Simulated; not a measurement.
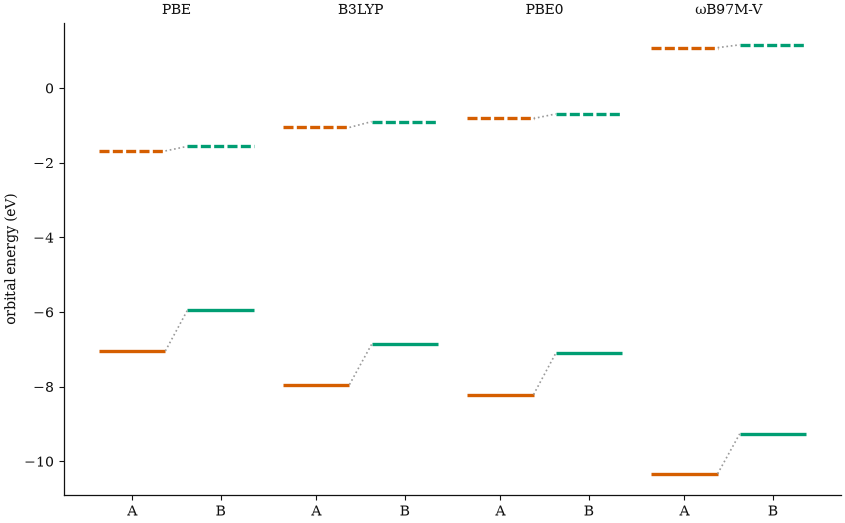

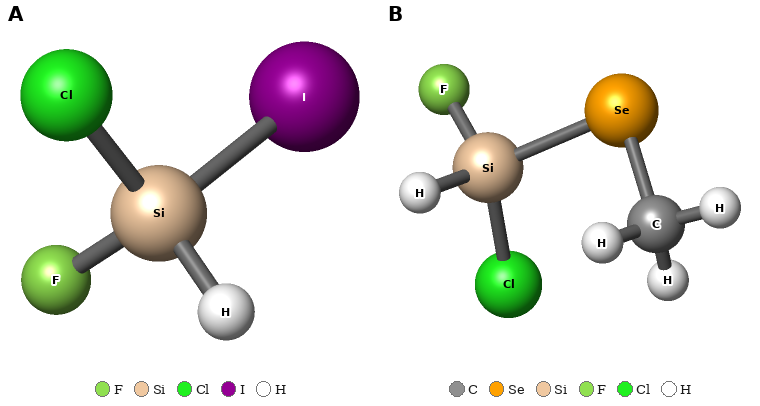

One change: A, SiHIClF (SMILES F[Si@H](Cl)I), becomes B, CH₄ClFSeSi (SMILES C[Se][Si@@H](F)Cl). I on Si is replaced by CH₃Se (bound through Se). HOMO (solid) and LUMO (dashed) computed in def2-TZVPP at PBE0-D4/def2-TZVP geometries, both minima by their frequencies, gas phase. Empty levels above zero depend strongly on the basis.

> What does the change do to HOMO and LUMO?

PBE: the HOMO rises by 1.09 eV, the LUMO rises by 0.12 eV, and the separation goes from 5.36 to 4.39 eV. B3LYP: the HOMO rises by 1.08 eV, the LUMO rises by 0.16 eV, and the separation goes from 6.89 to 5.97 eV. PBE0: the HOMO rises by 1.10 eV, the LUMO rises by 0.12 eV, and the separation goes from 7.40 to 6.42 eV. ωB97M-V: the HOMO rises by 1.07 eV, the LUMO rises by 0.08 eV, and the separation goes from 11.42 to 10.42 eV.

> Do the functionals agree on the effect?

They agree on the direction for both levels; the HOMO shift lies between 1.07 and 1.10 eV and the LUMO shift between 0.08 and 0.16 eV, while the separations themselves differ by up to 6.1 eV between functionals.

Note: core potentials past krypton; spin-orbit coupling is left out, and with I it can shift these values; one conformer of each flexible molecule.
